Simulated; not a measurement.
# CO on Sr(100): the work function

The potential energy of an electron, averaged over planes parallel to the surface, for a clean slab of Sr(100) and one with CO on its upper face (PBE). Zero is each slab's Fermi level.

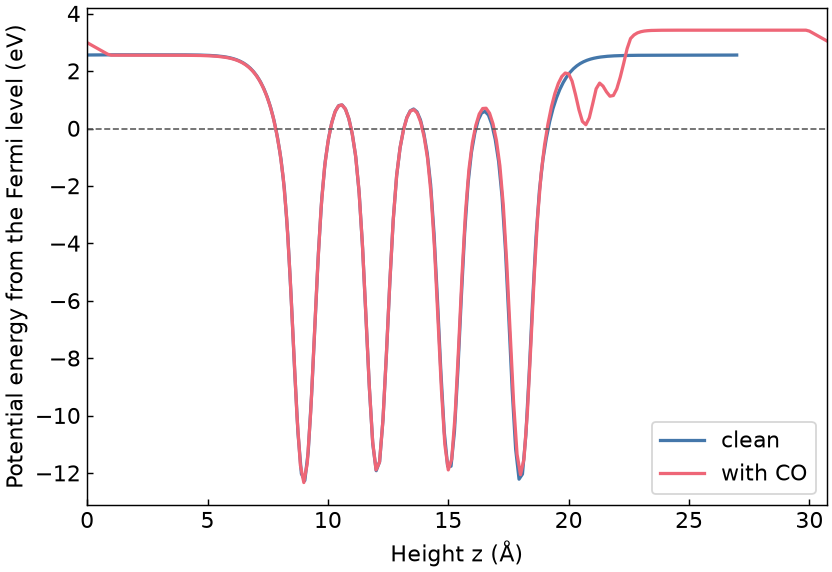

The layer holds 0.5 CO for each atom of the metal's top layer. CO raises the work function of the covered face from 2.55 to 3.42 eV; the bare lower face of the same slab stays at 2.55 eV. A rise means that the layer carries a dipole with its negative end outwards. The slopes at the cell's edges are the counter-step of the dipole correction.

Values given without a source come from calculations.

Measured cost of the runs behind these results (PBE, cutoff 420 eV), all on 4 threads of Arm Neoverse V1, shared host:

| run | formula | atoms | k-mesh | wall time |
| --- | --- | --- | --- | --- |
| relaxation of atoms | Sr | 4 | 7×7×1 | 10 s |
| relaxation of atoms and DOS | Sr8CO | 20 | 4×4×1 | 4 min |
